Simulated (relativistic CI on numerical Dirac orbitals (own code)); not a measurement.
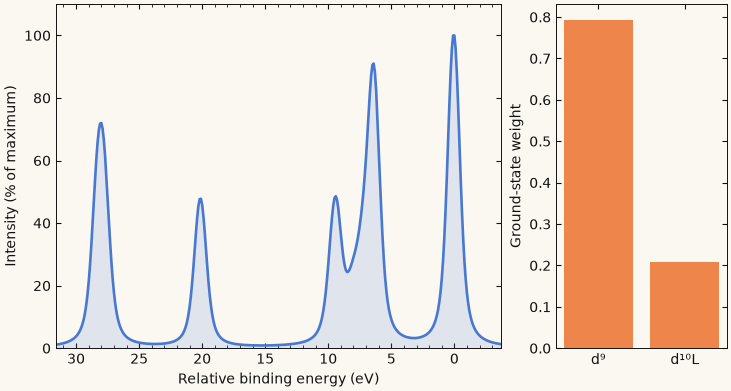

2p photoemission of nominal Cu²⁺ (d⁹) with Δ = 1.9, U_dd = 7.3, U_pd = 9.2, 10Dq = −0.35 (ligand 0), V(eg) = 0.88, V(t2g) = −1.49 eV, final-state hopping scaled by 0.9. Charge-transfer multiplet model of a cubic metal–ligand cluster, up to 1 ligand hole (L), atomic integrals computed for Dirac–Coulomb–Breit ions and scaled by 0.8, 20 K, Voigt broadening (Lorentzian 0.6 eV, Gaussian 0.8 eV). Energies are counted from the highest peak in the lower part of the range.

Describe the spectrum and the ground state.

The main maxima lie at 0.0 eV (100), 6.4 eV (91), 9.4 eV (49), 20.1 eV (48) and 28.0 eV (72), heights in % of the largest. The features below about 15 eV belong to the 2p₃/₂ hole, those above mostly to the 2p₁/₂ hole. The ground state is 79 % d⁹ and 21 % d¹⁰L, with 9.21 d electrons and S = 0.50.
